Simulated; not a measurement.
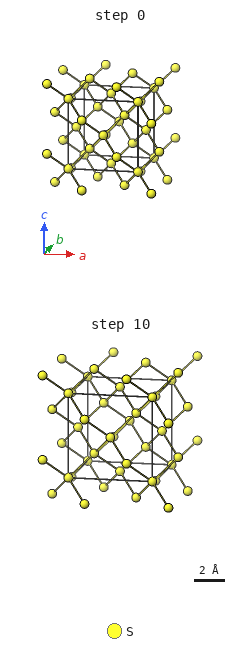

The structure of solid S (a generated structure, set up in Fd-3m) before (top) and after (bottom) a relaxation, at one scale.

Style: ball-and-stick. Shown: the conventional cell (4 times the calculation's cell), slightly off an axis. Lengths and directions refer to the drawn axes.

Case: cell and atoms relaxed from a first guess.

Theory: DFT, PBE, PAW with the program's default frozen-core files, scalar-relativistic. (plane-wave cutoff 420 eV; k-point mesh 12 × 12 × 12; occupations fermi dirac; smearing width 0.05 eV; no spin polarisation; cell and atoms relaxed; force threshold 0.005 eV/Å; at most 80 steps)

Question: Describe what moved and what it gained.

Answer: The energy falls by 2.595 eV per cell of the calculation in 8 accepted moves (10 points after the start). All forces vanish by symmetry, so only the cell relaxes. The pressure goes from 56.86 to 0.00 GPa. At 2 points the geometry stayed and the basis and grid were re-selected for the new cell (energy shift of 36.3 meV per cell of the calculation at most each time). No atom moves by more than 0.005 Å relative to the cell. The volume changes by +75.4 %, with a = b = c 4.803 → 5.792 Å (+20.6 %). Near-neighbour distances that change, for instance: S–S 2.080 → 2.508 Å. The space group stays Fd-3m (No. 227). The run took about 9 core-seconds on a shared host.
